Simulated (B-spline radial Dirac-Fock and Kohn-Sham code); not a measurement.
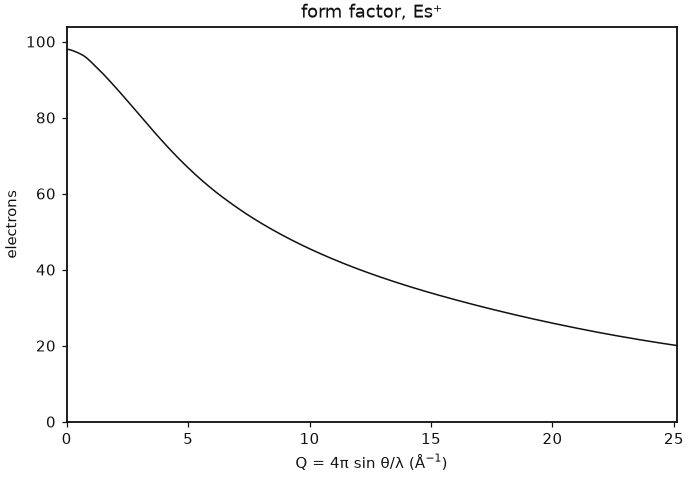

The X-ray form factor f against Q. System: Es⁺ ([Rn] 5f10 7s1 7p1), which is not the ground configuration. Computed with a B-spline radial atomic code: the spherical Dirac–Fock density (average of configuration).

What can be read from it?

f starts at 98, the number of electrons, falls to half near Q = 8.91 Å⁻¹, and is 59.7 at Q = 6.28 Å⁻¹ and 38.8 at Q = 12.6 Å⁻¹. The initial fall is set by Σ⟨r²⟩ = 86.2 bohr².
